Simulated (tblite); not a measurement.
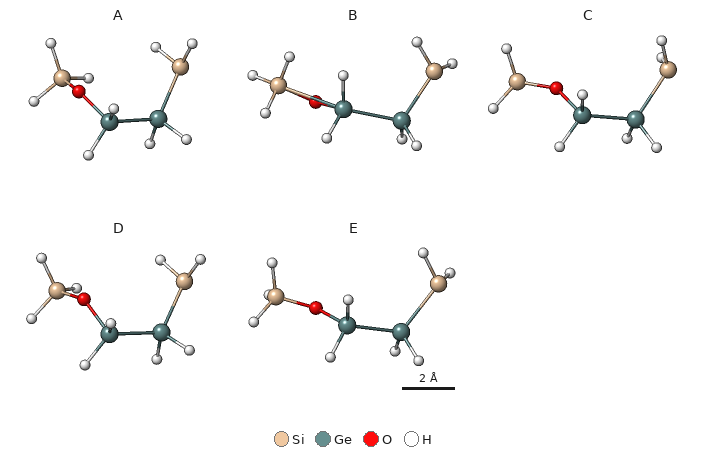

5 geometries from one relaxation of Ge2Si2H9O (multiplicity 2), in shuffled order. A ball-and-stick model, seen face on.

These are results of tblite, GFN2-xTB geometry optimisation, gas phase, not measurements. 

Put them in the order of the run, from the start to the converged end.

Answer. B, E, C, D, A. They are steps 0, 43, 84, 112, 189, at +0.827 eV, +0.145 eV, +0.098 eV, +0.043 eV relative to the last. Over 189 geometry steps the energy falls by 0.827 eV. The atom that moves furthest after the best rigid fit is an H atom (2.77 Å). By element the largest moves are H 2.77 Å, O 1.84 Å, Si 1.11 Å, Ge 1.09 Å. Among the contacts that change: Ge–Si 2.771 → 3.181 Å, O–Si 1.736 → 1.614 Å, Ge–Si 2.296 → 2.343 Å, Ge–Ge 2.384 → 2.416 Å. Bond angles that change, for instance: Ge–O–Si 103.6° → 139.9°, Si–Ge–Ge 110.9° → 123.3°, Ge–Ge–H 107.8° → 118.7°. Groups turn about O–Si by about 150°, Ge–O by about 150°, Ge–Si by about 55°.

The GFN2-xTB geometry optimisation behind this (14 atoms in its input) took 1.2 s (wall time) on one thread of Arm Neoverse V2, with a peak memory of 0.18 GiB. The host was shared with other jobs, which can slow a run.
